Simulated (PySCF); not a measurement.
# One shape, several levels: C5H8O2 (methyl methacrylate)

Wanted: a comparison of 6 runs (BHLYP/6-31G*, BLYP/6-31G*, CAM-B3LYP/6-31G*, PBE/6-31G*, TPSS/6-31G*, revPBE/6-31G*) of C5H8O2 (methyl methacrylate). The job is set up through a Python script.

The calculation is run with PySCF 2.14.0.

1 further run of the same task is left out (set aside as unsound or not needed).

## (1) Starting point

C5H8O2: 15 atoms, total charge 0, spin state singlet. As SMILES, `C=C(C)C(=O)OC`. One bond was lengthened or shortened from a relaxed shape.

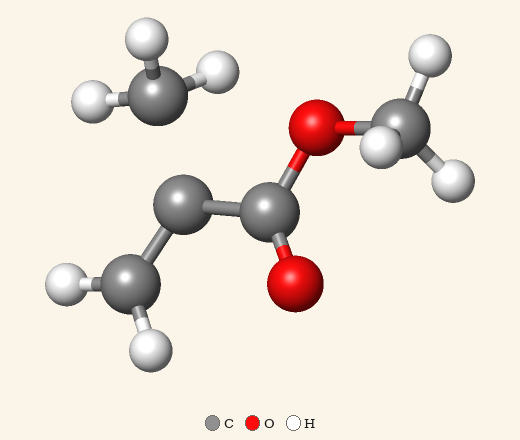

The structure, seen from a chosen angle (carbon grey, oxygen red, hydrogen white).

## (2) The energy at BHLYP/6-31G(d) (spherical functions) (run 1)

Contents of run.py:

```python
from pyscf import gto, dft

molecule = gto.M(
    atom=[
    ('C', (-2.156930, 0.942483, 0.359404)),
    ('C', (-1.021740, 0.250513, 0.341174)),
    ('C', (-0.703860, -1.102000, 1.351370)),
    ('C', (0.024590, 0.695293, -0.623656)),
    ('O', (-0.072850, 1.622683, -1.384556)),
    ('O', (1.119900, -0.075047, -0.548116)),
    ('C', (2.170730, 0.281323, -1.437546)),
    ('H', (-2.964550, 0.680233, 1.032934)),
    ('H', (-2.292480, 1.786523, -0.305656)),
    ('H', (-0.492270, -1.995320, 0.759000)),
    ('H', (0.174660, -0.928530, 1.977370)),
    ('H', (-1.558440, -1.305430, 1.997330)),
    ('H', (1.835220, 0.216383, -2.473606)),
    ('H', (2.973240, -0.428997, -1.251106)),
    ('H', (2.508750, 1.300303, -1.243656)),
],
    max_memory=1860,
    charge=0,
    basis='6-31g*',
    verbose=3,
)

calc0 = dft.RKS(molecule, xc='bhandhlyp')
calc0.grids.level = 5
calc0.conv_tol = 1e-10
calc0.kernel()
if not calc0.converged:
    calc0 = calc0.newton().run(calc0.mo_coeff, calc0.mo_occ)

e_tot = calc0.e_tot
print(f'total energy: {e_tot:.8f} hartree')
```

On the command line:

```console
$ OMP_NUM_THREADS=1 python run.py
```

Log:

```text
converged SCF energy = -345.560003667636
total energy: -345.56000367 hartree
```

Run time: 91 s. Hardware: 1 thread of Intel Xeon at 2.50GHz (Skylake/Cascade Lake), shared host; peak memory 0.64 GiB.

## (3) A single-point energy at BLYP/6-31G(d) (spherical functions) (run 2)

Contents of job.py:

```python
from pyscf import gto, dft

mol = gto.M(
    atom='''
C   -2.156930   0.942483   0.359404
C   -1.021740   0.250513   0.341174
C   -0.703860  -1.102000   1.351370
C    0.024590   0.695293  -0.623656
O   -0.072850   1.622683  -1.384556
O    1.119900  -0.075047  -0.548116
C    2.170730   0.281323  -1.437546
H   -2.964550   0.680233   1.032934
H   -2.292480   1.786523  -0.305656
H   -0.492270  -1.995320   0.759000
H    0.174660  -0.928530   1.977370
H   -1.558440  -1.305430   1.997330
H    1.835220   0.216383  -2.473606
H    2.973240  -0.428997  -1.251106
H    2.508750   1.300303  -1.243656
''',
    spin=0,
    verbose=3,
    max_memory=1860,
    basis='6-31g*',
    charge=0,
)

mf = dft.RKS(mol)
mf.xc = 'blyp'
mf.grids.level = 5
mf.conv_tol = 1e-10
mf.kernel()
if not mf.converged:
    mf = mf.newton().run(mf.mo_coeff, mf.mo_occ)

energy = mf.e_tot
print('E = %.10f Eh' % energy)
```

On the command line:

```console
$ OMP_NUM_THREADS=1 python job.py
```

Log:

```text
converged SCF energy = -345.632803294472
E = -345.6328032945 Eh
```

Wall time 2.1 min (1 thread of Intel Xeon at 2.50GHz (Skylake/Cascade Lake), shared host); peak memory 0.64 GiB.

Runs 3 to 5 aren't shown in full; the table further down has their settings and results.

## (4) A single-point energy at revPBE/6-31G(d) (spherical functions) (run 6)

Contents of mol.xyz:

```xyz
15

C     -2.156930     0.942483     0.359404
C     -1.021740     0.250513     0.341174
C     -0.703860    -1.102000     1.351370
C      0.024590     0.695293    -0.623656
O     -0.072850     1.622683    -1.384556
O      1.119900    -0.075047    -0.548116
C      2.170730     0.281323    -1.437546
H     -2.964550     0.680233     1.032934
H     -2.292480     1.786523    -0.305656
H     -0.492270    -1.995320     0.759000
H      0.174660    -0.928530     1.977370
H     -1.558440    -1.305430     1.997330
H      1.835220     0.216383    -2.473606
H      2.973240    -0.428997    -1.251106
H      2.508750     1.300303    -1.243656
```

Contents of job.py:

```python
from pyscf import gto, dft

mol = gto.M(
    atom='mol.xyz',
    max_memory=1860,
    charge=0,
    verbose=3,
    basis='6-31g*',
)

calc0 = dft.RKS(mol)
calc0.xc = 'revpbe'
calc0.grids.level = 5
calc0.conv_tol = 1e-10
calc0.kernel()
if not calc0.converged:
    calc0 = calc0.newton().run(calc0.mo_coeff, calc0.mo_occ)

e_final = calc0.e_tot
print('E = %.10f Eh' % e_final)
```

On the command line:

```console
$ OMP_NUM_THREADS=1 python job.py
```

Log:

```text
converged SCF energy = -345.657733547607
E = -345.6577335476 Eh
```

It took 1.9 min on 1 thread of Intel Xeon at 2.50GHz (Skylake/Cascade Lake), shared host; peak memory 0.63 GiB.

## (5) All runs side by side

```csv
run,level,energy (Eh),dipole moment (D),HOMO energy (eV),LUMO energy (eV),wall time
1,BHLYP/6-31G* (spherical functions),-345.560004,1.82,-8.70,0.38,91 s
2,BLYP/6-31G* (spherical functions),-345.632803,1.74,-5.78,-1.51,2.1 min
3,CAM-B3LYP/6-31G* (spherical functions),-345.593888,1.78,-8.98,0.49,3 min
4,PBE/6-31G* (spherical functions),-345.339244,1.74,-5.95,-1.71,2.1 min
5,TPSS/6-31G* (spherical functions),-345.816560,1.75,-6.05,-1.58,3.2 min
6,revPBE/6-31G* (spherical functions),-345.657734,1.73,-5.88,-1.64,1.9 min
```

## (6) Results

```
            quantity          value
 run 6: total energy  -345.65773 Eh
run 6: dipole moment         1.73 D
  run 6: HOMO energy       -5.88 eV
  run 6: LUMO energy       -1.64 eV
run 6: HOMO–LUMO gap        4.25 eV
```

The dipole moment (its size) runs from 1.73 D (revPBE/6-31G*) to 1.82 D (BHLYP/6-31G*). The HOMO–LUMO gap runs from 4.24 eV (PBE/6-31G*) to 9.46 eV (CAM-B3LYP/6-31G*). Totals of different functionals can't be ranked against each other. All runs together took 14 min, the longest 3.2 min.
